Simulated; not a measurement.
# LiSi2N2: a trial structure relaxed, part 2 of 3

Where does this trial cell of LiSi2N2 go when cell and atoms are let free?

DFT PBE, scalar-relativistic, plane waves, PAW. Earlier steps stand in the parts before.

### Step 4. Rough relaxation on the coarse mesh

The input, input.yaml:

```yaml
crystal:
  lattice:
    - [3.29529909, 0.0, 0.0]
    - [0.0, 3.29529909, 0.0]
    - [0.0, 0.0, 6.8238067]
  atoms:
    - { symbol: Li, position: [0.5, 0.5, 0.5] }
    - { symbol: Si, position: [0.5, 0.5, 0.85223263] }
    - { symbol: Si, position: [0.5, 0.5, 0.14776737] }
    - { symbol: "N", position: [0.5, 0.0, 0.5] }
    - { symbol: "N", position: [0.0, 0.5, 0.5] }
basis:
  ecutwfc: 420
kpoints:
  mp_grid: { grid: [6, 6, 4] }
hamiltonian:
  xc: pbe
scf:
  occupations: { method: gaussian, width: 0.1 }
  lower_state_search: "off"
output:
  forces: true
  stress: true
  eigenvalues: true
relax:
  adjacent_minimum: "off"
  f_tol: 0.04
  max_steps: 70
  cell: { stress_tol: 0.4 }
```

Launch:

```bash
> dft run input.yaml --threads 1 --pin off --max-ram 2560MiB --backend cpu --events-out ev --progress --plain --runs-dir out
```

What it wrote:

```text
Warning: RAYON_NUM_THREADS=1 ignored (pool sized by the plan → 1); use --threads N
Engine: dft, x86_64-unknown-linux-gnu
Pseudopotentials: kind: paw
Pseudopotential: Li, paw, valence charge 3, recommended cutoff 420 eV (normal), Li.paw
Pseudopotential: Si, paw, valence charge 4, recommended cutoff 420 eV (normal), Si.paw
Pseudopotential: N, paw, valence charge 5, recommended cutoff 420 eV (normal), N.paw
Functional definition: PBE
  parameter kappa = 0.804
  parameter beta = 0.06672455060314922
  exchange = pbe_x(kappa = kappa, mu = beta*pi^2/3)
  correlation = pbe_c(beta = beta)
Crystal: 5 atoms, lattice volume = 74.100 Å³
Basis set: ecut = 420 eV, 1463 PW (Γ), exchange–correlation on 48×48×96 points (8 copies of the dense FFT grid, shifted against one another)
Bands: 16, of which v1, the nominal top of the filled ones, is band 11 counted from 1 (10 counted from 0)
Symmetry: 16 space group operations
Space group: P4/mmm (ITA 123), of the structure as read, at distance tolerance 4.2e-5 Å
k-points: 30 of 144
Non-local potential: Li, projectors of the file, l = 0: 3, l = 1: 2, l = 2: 1
Non-local potential: Si, projectors of the file, l = 0: 2, l = 1: 2, l = 2: 2
Non-local potential: N, projectors of the file, l = 0: 2, l = 1: 2, l = 2: 1
PAW form: soft (Blöchl's): semilocal exchange-correlation on the pseudo side does not see the compensation charge
PAW one-centre angular grid: Li, 110 points (default); XC on 64 Gauss nodes
PAW one-centre angular grid: Si, 110 points (default); XC on 64 Gauss nodes
PAW one-centre angular grid: N, 110 points (default); XC on 64 Gauss nodes
Initial density: superposition of atomic densities (neutral atoms: chi_scale 0, normalization atom), corrected by the library's trained network
Initial wavefunctions: pseudopotential atomic-orbital guess
Functional: x = pbe(κ = 0.804, μ = 0.2195149727645171), c = pbe(β = 0.06672455060314922)
SCF iter   1: F=—  HF=-2233.098016 eV  |F-HF|=—  |Δ(HF+E_count)|=         —  Δρ=1.05e-2  dr2=3.59e-2  ethr=1.77e-3  ⟨swp⟩=5.9  Hψ=2858  notcnv=0
preconditioner: auto → none  [insulator: Δε(μ)=0.095 eV  Ē_g=7.528 eV  σ=0.100 eV  W_gap=0.50  n_scr=16 (ndim 8)  ℏωp=18.8 eV  f_vac=0.000  D(μ)=1.92/eV (n_scr^D=16)  ε∞_Penn≈7.2]
SCF iter   2: F=—  HF=-2233.090958 eV  |F-HF|=—  |Δ(HF+E_count)|=   7.06e-3  Δρ=4.09e-3  dr2=1.03e-2  ethr=1.71e-4  ⟨swp⟩=1.0  Hψ=720  notcnv=0
SCF iter   3: F=—  HF=-2233.090129 eV  |F-HF|=—  |Δ(HF+E_count)|=   8.29e-4  Δρ=8.71e-4  dr2=5.27e-4  ethr=4.90e-5  ⟨swp⟩=1.0  Hψ=454  notcnv=0
SCF iter   4: F=—  HF=-2233.090085 eV  |F-HF|=—  |Δ(HF+E_count)|=   4.39e-5  Δρ=2.79e-4  dr2=2.43e-4  ethr=2.51e-6  ⟨swp⟩=2.1  Hψ=661  notcnv=0
SCF iter   5: F=—  HF=-2233.090079 eV  |F-HF|=—  |Δ(HF+E_count)|=   6.08e-6  Δρ=1.26e-4  dr2=4.09e-5  ethr=1.16e-6  ⟨swp⟩=1.0  Hψ=454  notcnv=0
SCF iter   6: F=—  HF=-2233.090157 eV  |F-HF|=—  |Δ(HF+E_count)|=   7.79e-5  Δρ=2.76e-5  dr2=1.90e-6  ethr=1.95e-7  ⟨swp⟩=1.0  Hψ=455  notcnv=0
SCF iter   7: F=-2233.090157 eV  HF=-2233.090157 eV  |F-HF|=2.22e-9  |Δ(HF+E_count)|=   1.05e-7  Δρ=3.14e-6  dr2=7.12e-9  ethr=4.76e-10  ⟨swp⟩=5.9  Hψ=2190  notcnv=0
SCF 1 converged in 7 iterations: F = -2233.090157 eV  dr2 = 7.12e-9
relax step   1: F+E_penalty+E_count = -2233.09015715 eV  Δ(F+E_penalty+E_count) = +0.000e0 eV  max|allowed force component| = 5.393e0 eV/Å  Δτ_max = 0.0000 Å  P = +8.157 GPa  Ω = 74.100 Å³  (7 SCF iters, dr2 threshold 1.00e-7 eV, accepted)
Crystal: 5 atoms, lattice volume = 75.694 Å³
Basis set: ecut = 420 eV, 1487 PW (Γ), exchange–correlation on 48×48×96 points (8 copies of the dense FFT grid, shifted against one another)
Initial density: handed on by an earlier stage of this run
Initial wavefunctions: those handed on with the density
SCF iter   1: F=—  HF=-2233.995694 eV  |F-HF|=—  |Δ(HF+E_count)|=         —  Δρ=1.82e-2  dr2=9.02e-1  ethr=3.10e-3  ⟨swp⟩=6.7  Hψ=2392  notcnv=0
preconditioner: auto → Kerker (q_TF=auto, 2.203 Å⁻¹)  [metal: Δε(μ)=0.030 eV  Ē_g=7.495 eV  σ=0.100 eV  W_gap=0.17  n_scr=16 (ndim 8)  ℏωp=18.6 eV  f_vac=0.000  D(μ)=2.89/eV (n_scr^D=16)]
SCF iter   2: F=—  HF=-2233.921667 eV  |F-HF|=—  |Δ(HF+E_count)|=   7.40e-2  Δρ=9.37e-3  dr2=2.73e-1  ethr=3.10e-3  ⟨swp⟩=1.0  Hψ=720  notcnv=0
preconditioner: auto → none  [insulator: Δε(μ)=0.108 eV  Ē_g=7.475 eV  σ=0.100 eV  W_gap=0.55  n_scr=16 (ndim 8)  ℏωp=18.6 eV  f_vac=0.000  D(μ)=2.21/eV (n_scr^D=16)  ε∞_Penn≈7.2]
SCF iter   3: F=—  HF=-2233.883900 eV  |F-HF|=—  |Δ(HF+E_count)|=   3.78e-2  Δρ=1.84e-3  dr2=3.99e-3  ethr=1.30e-3  ⟨swp⟩=2.2  Hψ=602  notcnv=0
SCF iter   4: F=—  HF=-2233.883776 eV  |F-HF|=—  |Δ(HF+E_count)|=   1.24e-4  Δρ=4.57e-4  dr2=4.27e-4  ethr=1.90e-5  ⟨swp⟩=2.5  Hψ=836  notcnv=0  defer=11
SCF iter   5: F=—  HF=-2233.883802 eV  |F-HF|=—  |Δ(HF+E_count)|=   2.55e-5  Δρ=2.38e-4  dr2=2.38e-4  ethr=2.03e-6  ⟨swp⟩=2.0  Hψ=656  notcnv=0  defer=12
SCF iter   6: F=—  HF=-2233.883770 eV  |F-HF|=—  |Δ(HF+E_count)|=   3.18e-5  Δρ=9.92e-5  dr2=3.53e-5  ethr=1.14e-6  ⟨swp⟩=1.0  Hψ=461  notcnv=0  defer=16
SCF iter   7: F=—  HF=-2233.883764 eV  |F-HF|=—  |Δ(HF+E_count)|=   5.54e-6  Δρ=2.29e-5  dr2=1.92e-6  ethr=1.68e-7  ⟨swp⟩=1.6  Hψ=514  notcnv=0  defer=16
SCF iter   8: F=-2233.883764 eV  HF=-2233.883764 eV  |F-HF|=3.93e-9  |Δ(HF+E_count)|=   1.51e-7  Δρ=2.03e-6  dr2=5.65e-9  ethr=2.38e-9  ⟨swp⟩=7.3  Hψ=2076  notcnv=0
the search or the solves at the SCF's close seem to have found levels that the self-consistency loop had missed (the run counts 2). By its estimate they hold under 1e-12 electrons; where the run keeps them, the occupations were computed again with them
SCF 2 converged in 8 iterations: F = -2233.883764 eV  dr2 = 5.65e-9
relax step   2: F+E_penalty+E_count = -2233.88376415 eV  Δ(F+E_penalty+E_count) = -7.936e-1 eV  max|allowed force component| = 1.204e0 eV/Å  Δτ_max = 0.1268 Å  P = +1.503 GPa  Ω = 75.694 Å³  energy of the carried Pulay correction = -2.438e-3 eV  (8 SCF iters, dr2 threshold 5.00e-7 eV, accepted)
Crystal: 5 atoms, lattice volume = 75.505 Å³
Basis set: ecut = 420 eV, 1495 PW (Γ), exchange–correlation on 48×48×96 points (8 copies of the dense FFT grid, shifted against one another)
iter 1 solved again at ethr=4.84e-4 eV; its pass at ethr=3.10e-3 eV (dr2=1.02e-1 eV) is discarded
SCF iter   1: F=—  HF=-2233.968908 eV  |F-HF|=—  |Δ(HF+E_count)|=         —  Δρ=5.76e-3  dr2=1.07e-1  ethr=4.84e-4  ⟨swp⟩=1.0  Hψ=3032  notcnv=0
preconditioner: auto → Kerker (q_TF=auto, 2.204 Å⁻¹)  [metal: Δε(μ)=0.007 eV  Ē_g=7.506 eV  σ=0.100 eV  W_gap=0.04  n_scr=16 (ndim 8)  ℏωp=18.6 eV  f_vac=0.000  D(μ)=3.52/eV (n_scr^D=38)]
SCF iter   2: F=—  HF=-2233.962353 eV  |F-HF|=—  |Δ(HF+E_count)|=   6.56e-3  Δρ=2.87e-3  dr2=3.12e-2  ethr=4.84e-4  ⟨swp⟩=1.0  Hψ=480  notcnv=0
SCF iter   3: F=—  HF=-2233.959451 eV  |F-HF|=—  |Δ(HF+E_count)|=   2.90e-3  Δρ=3.19e-4  dr2=4.29e-4  ethr=1.49e-4  ⟨swp⟩=1.0  Hψ=480  notcnv=0
SCF iter   4: F=—  HF=-2233.959441 eV  |F-HF|=—  |Δ(HF+E_count)|=   9.71e-6  Δρ=1.16e-4  dr2=1.20e-5  ethr=2.04e-6  ⟨swp⟩=1.9  Hψ=544  notcnv=0
SCF iter   5: F=—  HF=-2233.959443 eV  |F-HF|=—  |Δ(HF+E_count)|=   1.96e-6  Δρ=2.97e-5  dr2=1.02e-6  ethr=5.70e-8  ⟨swp⟩=2.7  Hψ=757  notcnv=0
SCF iter   6: F=-2233.959444 eV  HF=-2233.959444 eV  |F-HF|=6.21e-8  |Δ(HF+E_count)|=   3.06e-7  Δρ=1.12e-5  dr2=1.95e-7  ethr=2.38e-9  ⟨swp⟩=5.3  Hψ=1996  notcnv=0
SCF 3 converged in 6 iterations: F = -2233.959444 eV  dr2 = 1.95e-7
relax step   3: F+E_penalty+E_count = -2233.95944365 eV  Δ(F+E_penalty+E_count) = -7.568e-2 eV  max|allowed force component| = 3.597e-1 eV/Å  Δτ_max = 0.0492 Å  P = +1.224 GPa  Ω = 75.505 Å³  energy of the carried Pulay correction = -2.152e-3 eV  (6 SCF iters, dr2 threshold 5.00e-7 eV, accepted)
Crystal: 5 atoms, lattice volume = 76.454 Å³
iter 1 solved again at ethr=8.67e-5 eV; its pass at ethr=3.10e-3 eV (dr2=1.82e-2 eV) is discarded
SCF iter   1: F=—  HF=-2233.972672 eV  |F-HF|=—  |Δ(HF+E_count)|=         —  Δρ=2.38e-3  dr2=1.84e-2  ethr=8.67e-5  ⟨swp⟩=1.0  Hψ=2681  notcnv=0
preconditioner: auto → Kerker (q_TF=auto, 2.200 Å⁻¹)  [metal: Δε(μ)=0.024 eV  Ē_g=7.450 eV  σ=0.100 eV  W_gap=0.13  n_scr=16 (ndim 8)  ℏωp=18.5 eV  f_vac=0.000  D(μ)=3.67/eV (n_scr^D=38)]
SCF iter   2: F=—  HF=-2233.971336 eV  |F-HF|=—  |Δ(HF+E_count)|=   1.34e-3  Δρ=1.14e-3  dr2=5.52e-3  ethr=8.67e-5  ⟨swp⟩=1.0  Hψ=480  notcnv=0
SCF iter   3: F=—  HF=-2233.970720 eV  |F-HF|=—  |Δ(HF+E_count)|=   6.16e-4  Δρ=1.87e-4  dr2=6.58e-5  ethr=2.63e-5  ⟨swp⟩=1.0  Hψ=480  notcnv=0
SCF iter   4: F=—  HF=-2233.970746 eV  |F-HF|=—  |Δ(HF+E_count)|=   2.61e-5  Δρ=7.69e-5  dr2=6.12e-6  ethr=3.13e-7  ⟨swp⟩=2.3  Hψ=707  notcnv=0
SCF iter   5: F=—  HF=-2233.970748 eV  |F-HF|=—  |Δ(HF+E_count)|=   2.11e-6  Δρ=2.88e-5  dr2=1.04e-6  ethr=2.92e-8  ⟨swp⟩=2.4  Hψ=728  notcnv=0
SCF iter   6: F=-2233.970748 eV  HF=-2233.970748 eV  |F-HF|=3.39e-8  |Δ(HF+E_count)|=   3.05e-8  Δρ=1.01e-5  dr2=1.09e-7  ethr=2.38e-9  ⟨swp⟩=5.4  Hψ=1965  notcnv=0
SCF 4 converged in 6 iterations: F = -2233.970748 eV  dr2 = 1.09e-7
relax step   4: F+E_penalty+E_count = -2233.97074848 eV  Δ(F+E_penalty+E_count) = -1.130e-2 eV  max|allowed force component| = 1.337e-1 eV/Å  Δτ_max = 0.0175 Å  P = +0.380 GPa  Ω = 76.454 Å³  energy of the carried Pulay correction = -3.583e-3 eV  (6 SCF iters, dr2 threshold 5.00e-7 eV, accepted)
Crystal: 5 atoms, lattice volume = 76.967 Å³
iter 1 solved again at ethr=2.28e-5 eV; its pass at ethr=3.10e-3 eV (dr2=4.79e-3 eV) is discarded
SCF iter   1: F=—  HF=-2233.972454 eV  |F-HF|=—  |Δ(HF+E_count)|=         —  Δρ=1.36e-3  dr2=4.82e-3  ethr=2.28e-5  ⟨swp⟩=1.0  Hψ=2550  notcnv=0
preconditioner: auto → Kerker (q_TF=auto, 2.197 Å⁻¹)  [metal: Δε(μ)=0.032 eV  Ē_g=7.422 eV  σ=0.100 eV  W_gap=0.17  n_scr=16 (ndim 8)  ℏωp=18.4 eV  f_vac=0.000  D(μ)=3.70/eV (n_scr^D=38)]
SCF iter   2: F=—  HF=-2233.972072 eV  |F-HF|=—  |Δ(HF+E_count)|=   3.82e-4  Δρ=6.63e-4  dr2=1.40e-3  ethr=2.28e-5  ⟨swp⟩=1.0  Hψ=480  notcnv=0
SCF iter   3: F=—  HF=-2233.971903 eV  |F-HF|=—  |Δ(HF+E_count)|=   1.68e-4  Δρ=1.02e-4  dr2=1.24e-5  ethr=6.69e-6  ⟨swp⟩=1.0  Hψ=481  notcnv=0
SCF iter   4: F=—  HF=-2233.971911 eV  |F-HF|=—  |Δ(HF+E_count)|=   7.60e-6  Δρ=3.63e-5  dr2=1.45e-6  ethr=5.92e-8  ⟨swp⟩=2.4  Hψ=794  notcnv=0
iter 5 did not close the SCF: its close was put off for the readings that it lacked (scf_convergence_deferred on its scf_iter line)
SCF iter   5: F=-2233.971911 eV  HF=-2233.971911 eV  |F-HF|=1.02e-7  |Δ(HF+E_count)|=   6.39e-7  Δρ=1.57e-5  dr2=2.64e-7  ethr=6.93e-9  ⟨swp⟩=2.3  Hψ=733  notcnv=0
SCF iter   6: F=-2233.971911 eV  HF=-2233.971911 eV  |F-HF|=1.03e-8  |Δ(HF+E_count)|=  7.41e-10  Δρ=5.13e-6  dr2=2.46e-8  ethr=1.26e-9  ⟨swp⟩=2.3  Hψ=1644  notcnv=0
SCF 5 converged in 6 iterations: F = -2233.971911 eV  dr2 = 2.46e-8
relax step   5: F+E_penalty+E_count = -2233.97191149 eV  Δ(F+E_penalty+E_count) = -1.163e-3 eV  max|allowed force component| = 1.124e-2 eV/Å  Δτ_max = 0.0102 Å  P = -0.065 GPa  Ω = 76.967 Å³  energy of the carried Pulay correction = -4.348e-3 eV  (6 SCF iters, dr2 threshold 5.00e-7 eV, accepted)
Initial wavefunctions: pseudopotential atomic-orbital guess (no wavefunctions were taken with the density)
iter 1 solved again at ethr=1.50e-7 eV; its pass at ethr=3.10e-3 eV (dr2=3.15e-5 eV) is discarded
SCF iter   1: F=—  HF=-2233.977577 eV  |F-HF|=—  |Δ(HF+E_count)|=         —  Δρ=2.16e-4  dr2=1.07e-5  ethr=1.50e-7  ⟨swp⟩=3.0  Hψ=4004  notcnv=0
preconditioner: auto → Kerker (q_TF=auto, 2.197 Å⁻¹)  [metal: Δε(μ)=0.012 eV  Ē_g=7.406 eV  σ=0.100 eV  W_gap=0.07  n_scr=16 (ndim 8)  ℏωp=18.4 eV  f_vac=0.000  D(μ)=3.66/eV (n_scr^D=38)]
SCF iter   2: F=—  HF=-2233.977619 eV  |F-HF|=—  |Δ(HF+E_count)|=   4.28e-5  Δρ=1.06e-4  dr2=1.69e-6  ethr=5.08e-8  ⟨swp⟩=2.7  Hψ=762  notcnv=0
SCF iter   3: F=—  HF=-2233.977637 eV  |F-HF|=—  |Δ(HF+E_count)|=   1.77e-5  Δρ=1.42e-5  dr2=3.91e-8  ethr=8.03e-9  ⟨swp⟩=2.1  Hψ=752  notcnv=0
iter 4 did not close the SCF: its close was put off for the readings that it lacked (scf_convergence_deferred on its scf_iter line)
SCF iter   4: F=-2233.977637 eV  HF=-2233.977637 eV  |F-HF|=8.37e-10  |Δ(HF+E_count)|=   1.70e-7  Δρ=2.18e-6  dr2=2.85e-9  ethr=1.86e-10  ⟨swp⟩=2.0  Hψ=732  notcnv=0
iter 5 did not close the SCF: its close was put off for the readings that it lacked (scf_convergence_deferred on its scf_iter line)
SCF iter   5: F=-2233.977637 eV  HF=-2233.977637 eV  |F-HF|=1.11e-10  |Δ(HF+E_count)|=   1.28e-9  Δρ=6.26e-7  dr2=6.38e-10  ethr=1.36e-11  ⟨swp⟩=2.9  Hψ=821  notcnv=0
SCF iter   6: F=-2233.977637 eV  HF=-2233.977637 eV  |F-HF|=1.91e-11  |Δ(HF+E_count)|=  3.43e-10  Δρ=2.71e-7  dr2=4.44e-11  ethr=3.04e-12  ⟨swp⟩=2.0  Hψ=1472  notcnv=0
SCF 6 converged in 6 iterations: F = -2233.977637 eV  dr2 = 4.44e-11
relax step   6: F+E_penalty+E_count = -2233.97763732 eV  Δ(F+E_penalty+E_count) = -5.726e-3 eV  max|allowed force component| = 1.195e-2 eV/Å  Δτ_max = 0.0000 Å  P = +0.037 GPa  Ω = 76.967 Å³  stress off target by 1.70e-1 GPa  SCF on the basis re-selected at this cell (its energy is not comparable with the rows above)  (6 SCF iters)
basis re-selected at this cell: Δ(F+E_penalty+E_count) = -5.726e-3 eV, ΔP = +0.102 GPa vs the last step (what re-selecting the basis moved, of the pressure what is left beyond the Pulay correction that the steps carried, after the strain that the cell walked since its last selection, with what the two solves' SCF thresholds leave and, on support functions, any second-order correction that the steps lacked; it is no measure of the basis error at this ecutwfc). This SCF's stress stands 1.70e-1 GPa from its target on what of the cell is left free (relax.cell.stress_tol is 4.00e-1 GPa) and its largest allowed force component is 1.20e-2 eV/Å (relax.f_tol is 4.00e-2 eV/Å): within both
SCF converged after 6 iterations
Free energy (F): -2233.977637 eV
Harris-Foulkes:  -2233.977637 eV  (|F-HF|=1.91e-11)
Internal energy: -2233.959355 eV  (E = F + TS)
E sigma→0 (E₀):  -2233.968496 eV
Entropy (-TS):   -0.018282 eV (-3.656 meV/atom)
Fermi energy:    4.218599 eV
--- Per-component energies (eV) ---
  E_band       = -101.757177
  E_kinetic    = 340.044385
  E_local      = -1037.716079  (includes V_loc(G=0)·N_el)
  E_nonlocal   = 114.609454
  E_hartree    = 390.543254
  E_xc         = -233.713617
  E_vxc        = -249.584277  (∫ρ·V_xc dr)
  E_paw        = -1296.035689  (= ΣΔE_a)
  E_vpaw       = -50.197335  (= ΣTr[D̂ρ^β])
  E_aug_tail   = 0.000192  (compensation charges beyond the density's cutoff)
  E_ewald      = -511.691255
  E_smearing   = -0.018282  (= −TS)
  E_closure    = -0.000000  (closes the sum)
  Σ components = -2233.977637   (vs F -2233.977637, Δ=0.00e0)
--- Forces (eV/Å), atoms counted from 1 ---
  atom   1  Li     0.00000000     0.00000000     0.00000000
  atom   2  Si     0.00000000     0.00000000    -0.01195180
  atom   3  Si     0.00000000     0.00000000     0.01195180
  atom   4  N     -0.00000000     0.00000000     0.00000000
  atom   5  N      0.00000000     0.00000000     0.00000000
  max |Σ_I F_I| component: 1.38e-30 eV/Å
--- Stress (GPa, compression-positive) ---
        0.140954       0.000000       0.000000
        0.000000       0.140954       0.000000
        0.000000       0.000000      -0.169894
  P = ⅓ Tr σ = 0.0373 GPa (0.373 kbar)
--- Band table (eV; the first three rows and the last of 30) ---
  k-point 0: bands = ["-39.1476", "-10.2722", "-6.5172", "-4.9508", "-3.5005", "0.2711", "0.2711", "3.0893", "3.4858", "4.1912", "5.7215", "5.7215", "6.7581", "6.7581", "8.5023", "8.5023"]
  k-point 1: bands = ["-39.1476", "-10.2630", "-6.5170", "-5.3058", "-2.6965", "0.2746", "0.2746", "1.0573", "4.1798", "5.5136", "5.7219", "5.7219", "6.5820", "6.5820", "8.8495", "8.8495"]
  k-point 2: bands = ["-39.1476", "-10.2535", "-6.5169", "-5.5377", "-1.4628", "-0.5565", "0.2779", "0.2779", "4.1677", "5.7232", "5.7232", "6.4420", "6.4420", "6.7674", "9.1865", "9.1865"]
  k-point 29: bands = ["-39.1374", "-8.7772", "-8.7772", "-2.8119", "-1.0292", "0.0237", "1.1360", "1.1360", "2.9221", "3.3960", "4.2699", "4.2699", "5.1705", "5.1705", "5.9568", "7.0144"]
--- Relaxed structure (5 steps of the walk, 5 accepted, 1 SCFs on fresh bases) ---
  F+E_penalty+E_count = -2233.97763732 eV   max|allowed force component| = 1.195e-2 eV/Å   (the final SCF, on the basis selected at the relaxed cell)
  cell:  # Å, volume = 76.9668 Å³
    - [3.379154057679834, -6.799480097407073e-34, 0.0]
    - [-3.7774889430039297e-34, 3.379154057679834, 0.0]
    - [0.0, 0.0, 6.740426929781913]
  atoms:
    - { symbol: Li, position: [0.5, 0.5, 0.5] }
    - { symbol: Si, position: [0.5, 0.5, 0.822373335876911] }
    - { symbol: Si, position: [0.5, 0.5, 0.1776266641230892] }
    - { symbol: N, position: [0.5, -2.648278599956968e-36, 0.5] }
    - { symbol: N, position: [1.1780273772222362e-35, 0.5, 0.5] }
```

It took 8.3 s on 1 thread of Intel Xeon 6975P-C (Granite Rapids), shared host; peak memory 0.4 GiB.

Step by step:

| step | energy from step 1 (eV/cell) | largest force component (eV/Å) | pressure (GPa) | volume (Å³) |
| --- | --- | --- | --- | --- |
| 1 | 0.0000 | 5.3930 | 8.16 | 74.10 |
| 2 | -0.7936 | 1.2043 | 1.50 | 75.69 |
| 3 | -0.8693 | 0.3597 | 1.22 | 75.51 |
| 4 | -0.8806 | 0.1337 | 0.38 | 76.45 |
| 5 | -0.8818 | 0.0112 | -0.06 | 76.97 |
| 6 | -0.8875 | 0.0120 | 0.04 | 76.97 |

Step 1 is the start. Step 6 repeats the geometry before it on a plane-wave basis chosen anew for that cell, so its energy need not be comparable with the rows above.

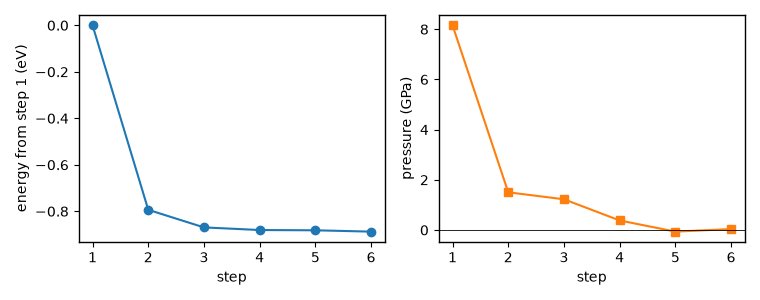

Energy and pressure along the relaxation.

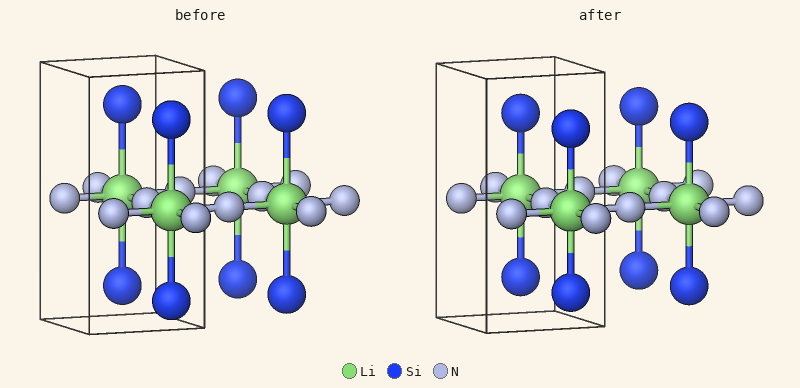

The structure before (left) and after (right) the relaxation, drawn at the same scale.

|  | before | after | change |
| --- | --- | --- | --- |
| a (Å) | 3.295 | 3.379 | +2.5 % |
| b (Å) | 3.295 | 3.379 | +2.5 % |
| c (Å) | 6.824 | 6.740 | -1.2 % |
| volume (Å³/atom) | 14.82 | 15.39 | +3.9 % |
| shortest distance (Å) | 1.648 | 1.690 | +2.5 % |
| space group (0.01 Å) | P4/mmm | P4/mmm | same |

The run keeps the 16 symmetry operations of the start, so it could not have lowered the symmetry.

### Step 5. Spin check on a coarse mesh

The input, input.yaml:

```yaml
crystal:
  lattice:
    - [3.3791540577, 0.0, 0.0]
    - [0.0, 3.3791540577, 0.0]
    - [0.0, 0.0, 6.7404269298]
  atoms:
    - { symbol: Li, position: [0.5, 0.5, 0.5] }
    - { symbol: Si, position: [0.5, 0.5, 0.8223733359] }
    - { symbol: Si, position: [0.5, 0.5, 0.1776266641] }
    - { symbol: "N", position: [0.5, 0.0, 0.5], spin: 1.0 }
    - { symbol: "N", position: [0.0, 0.5, 0.5], spin: 1.0 }
basis:
  ecutwfc: 420
kpoints:
  mp_grid: { grid: [6, 6, 4] }
hamiltonian:
  xc: pbe
scf:
  occupations: { method: gaussian, width: 0.1 }
  lower_state_search: "off"
output:
  forces: true
  stress: true
  eigenvalues: true
  populations: true
magnetization:
  spin_polarized: true
```

Launch:

```bash
> dft run input.yaml --threads 1 --pin off --max-ram 2560MiB --backend cpu --events-out ev --progress --plain --runs-dir out
```

What it wrote (excerpt; [...] marks lines left out):

```text
[...]
SCF converged after 19 iterations
Magnetization: 0.2705 μB (10.6352 up, 10.3648 down)
Absolute magnetization: 0.3277 μB (∫|ρ↑−ρ↓|, with the PAW one-centre terms)
Spin contamination: 0.0090 ħ² per cell (⟨S²⟩ above its minimum at these occupations)
[...]
  k-point 0 ↑: bands = ["-39.1411", "-10.3582", "-6.6284", "-4.9566", "-3.5071", "0.1925", "0.1925", "3.0354", "3.4923", "4.0999", "5.6028", "5.6028", "6.7519", "6.7519", "8.5069", "8.5069", "10.0335"]
[...]
--- Löwdin populations: 5 sites ---
  site symbol       q [e]    m [muB]
     0     Li      2.3287    -0.0001
     1     Si      3.7120    -0.0136
     2     Si      3.7120    -0.0136
     3      N      5.5290     0.1484
     4      N      5.5290     0.1484
  spilling = 0.009011 (of n_electrons = 21.000000)
```

Wall time 4.9 s (1 thread of Intel Xeon 6975P-C (Granite Rapids), shared host); peak memory 0.41 GiB.

Per atom:

```tsv
atom	moment in the atom's sphere (μB)	Löwdin electrons
Li1	0.00	2.33
Si2	0.00	3.71
Si3	0.00	3.71
N4	0.10	5.53
N5	0.10	5.53
```

The Löwdin counts miss 0.19 of the 21 electrons, which the atomic orbitals do not span, so they are no charges.

The same cell is solved with trial moments on N. The largest site moment that stays is 0.10 μB and the cell's total 0.27 μB. The workflow keeps spin only above 0.25 μB on a site, so the next run goes without spin.

(Part 2 of 3 ends here.)
